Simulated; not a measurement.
C

C, 72 atoms, a = 7.38 Å, b = 7.38 Å, c = 26.06 Å, α = 90.00°, β = 90.00°, γ = 60.00°.

All numbers below come from DFT PBE, scalar-relativistic, plane waves, PAW.

The density is the valence pseudo-density of a PAW calculation; it isn't the true density close to the nuclei.

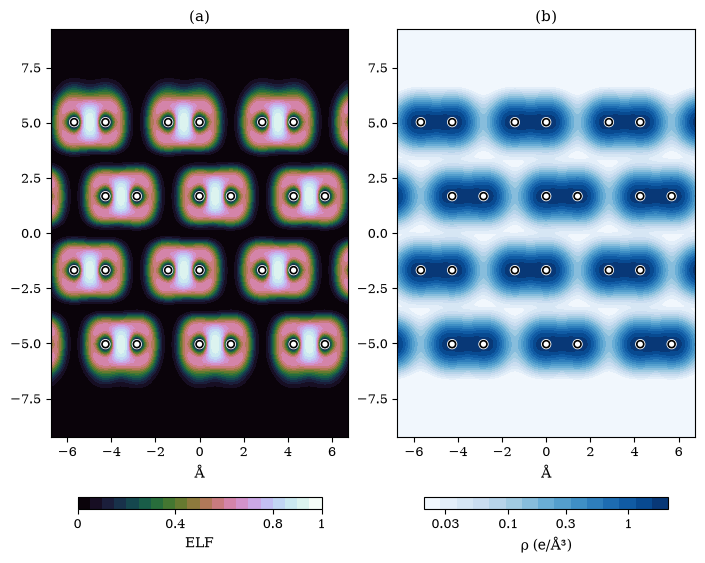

Figure 1. (a) ELF; (b) valence electron density on the (11̄0) plane of the calculation cell, a cut from vacuum to vacuum. Circles mark the nuclei in the plane (C).

Read the bonding off the picture.

The plane passes through C nuclei.
C–C (1.42 Å): the density is about 2 e/Å³ at the midpoint; the ELF peaks at about 0.95 between the atoms (a covalent bond).
The density dies away to nearly zero in the vacuum.

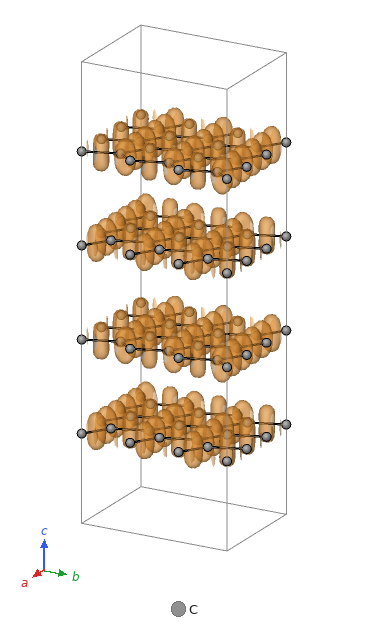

Figure 2. Isosurface of the electron localisation function at 0.8 (orange), seen slightly off an axis. Core shells and regions of very low density are left out. Sticks mark near contacts.

Identify the bonds, lone pairs and shells in this picture.

The surface consists of 108 regions between bonded C–C atoms (shared pairs), counted in one cell of 72 atoms. Counts are for one cell; the picture repeats the cell along the surface.

Run time: the PBE single point behind this (72 atoms in its input) needed 23 min of wall time on 8 threads of Arm Neoverse V1, with a peak memory of 10 GiB. The command was `dft run input.yaml --threads 8 --pin off --max-ram 20480MiB --backend cpu --events-out ev --progress --plain --runs-dir out`. The host was shared, so the time is rough. The program was a development build.
